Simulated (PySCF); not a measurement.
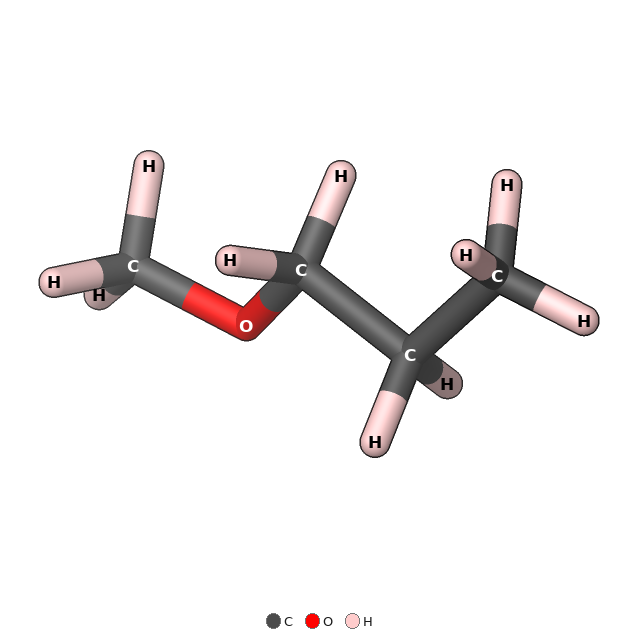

Geometry: a frame of a GFN2-xTB molecular-dynamics simulation, not a minimum. Level of theory: PBE0/def2-SVPD, gas phase (PySCF 2.14.0). Excitations: vertical, linear response.

What does the calculation give?

The species is C₄H₁₀O (`CCCOC`).
- dipole moment: 1.27 D
- HOMO energy (Kohn–Sham orbital): −7.46 eV
- LUMO energy (Kohn–Sham orbital): 0.83 eV
- HOMO–LUMO gap: 8.28 eV
- mean static polarisability: 57.6 bohr³
- lowest vertical singlet excitation: 7.05 eV
- its oscillator strength: 0.029

The TDDFT PBE0/def2-SVPD run behind this (15 atoms in its input) needed 12 s (wall time) on one thread of AMD EPYC 7B13, with a peak memory of 0.75 GiB. The host was shared with other jobs.
